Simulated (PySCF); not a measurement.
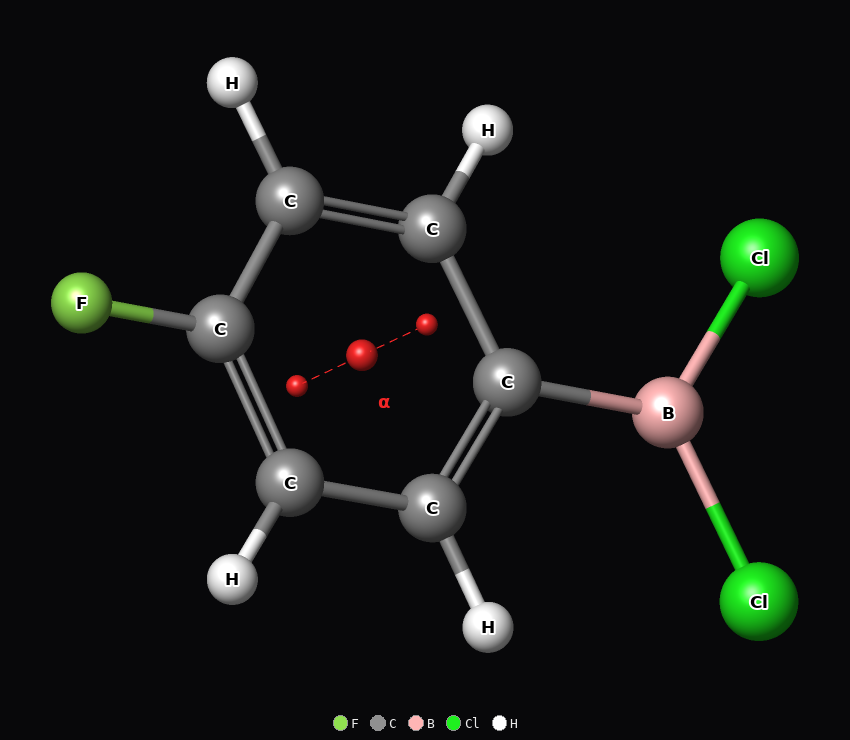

The small points mark where nucleus-independent chemical shifts (NICS) were computed: at the centre of each lettered ring and 1 Å above and below it. The geometry was computed by an optimisation with GFN2-xTB. No frequency run is at hand to confirm it as a minimum. Level of theory: GIAO PBE0/pcSseg-1 NMR shielding, non-relativistic, gas phase (PySCF 2.14.0).

Give NICS(0), NICS(1) and the out-of-plane component NICS(1)zz for each ring (means of the two sides).

```json
{"ring": "α", "members": "C6", "NICS(0)": "−8.9", "NICS(1)": "−10.9", "NICS(1)zz": "−26.0"}
```

Values in ppm.

> What do the values say about the ring currents?

Ring α: diatropic, as in an aromatic ring. NICS is one index among several.

The geometry is semi-empirical. Around B such bond lengths and angles can be off by a tenth of an ångström or more and by several degrees, and values that hang on the shape move with them.

The PBE0/pcSseg-1 NMR shielding run behind this (14 atoms in its input) took 26 s on one thread of Arm Neoverse V2, with a peak memory of 0.91 GiB. The host was shared with other jobs.
